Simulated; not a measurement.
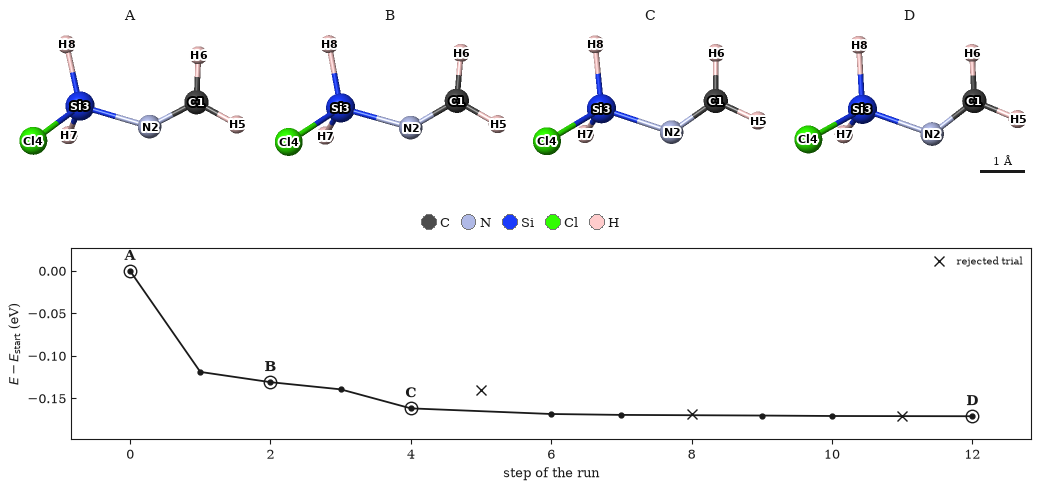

Frames of a relaxation of CH₄ClNSi, marked on the history of the run. A ball-and-stick model, seen at a tilt.

The run was meant to prepare an end point of a later path (torsion) calculation, from a guessed geometry; whether the relaxed structure still is that end point isn't judged here.

The calculation used RKS PBE0-D4/def2-SVP.

The input:
```yaml
crystal:
  periodic: [false, false, false]
  atoms:
    - { symbol: C, position_ang: [-0.82747, 1.34503, -0.17662] }
    - { symbol: "N", position_ang: [-0.03509, 0.57148, 0.39442] }
    - { symbol: Si, position_ang: [0.83122, 0.53241, 1.8786] }
    - { symbol: Cl, position_ang: [2.75523, 0.42318, 1.30199] }
    - { symbol: H, position_ang: [-1.26934, 1.17249, -1.16204] }
    - { symbol: H, position_ang: [-1.11546, 2.27002, 0.31769] }
    - { symbol: H, position_ang: [0.39939, -0.72004, 2.48179] }
    - { symbol: H, position_ang: [0.70931, 1.66751, 2.79262] }
basis:
  gaussian: { orbitals: def2-SVP }
hamiltonian:
  xc: pbe0
  dispersion: d4
relax:
  f_tol: 0.015
  max_steps: 40
output:
  orbitals: {}
```

Run as
```bash
dft run input.yaml --threads 1 --pin off --max-ram 2048MiB --backend cpu --events-out ev --progress --plain --runs-dir out
```

### Describe the path.

H8 moves most after the best rigid fit: 0.29 Å. Largest moves by element: H 0.29 Å, N 0.18 Å, Cl 0.12 Å, Si 0.10 Å, C 0.06 Å. Among the contacts that change: Si3–Cl4 2.012 → 2.061 Å, Si3–H8 1.462 → 1.496 Å, Si3–H7 1.456 → 1.485 Å, N2–Si3 1.719 → 1.747 Å. Bond angles that change, for instance: C1–N2–Si3 136.9° → 123.6°, N2–Si3–H8 118.7° → 112.4°, N2–C1–H6 119.2° → 124.7°. The energy falls by 0.171 eV in 9 accepted moves (12 points after the start). Largest force component: 1.2 eV/Å at the start, 0.013 eV/Å at the end. The line search rejected the trial steps at points 5, 8, 11 of the run, counted from 0. The run took 51 s on 1 thread of Arm Neoverse V1 (shared host), peak memory 0.16 GiB. From step 0 to 2: Cl4 moves most (0.11 Å), energy −0.131 eV. From step 2 to 4: H8 moves most (0.16 Å), energy −0.031 eV. From step 4 to 12: H6 moves most (0.13 Å), energy −0.009 eV.
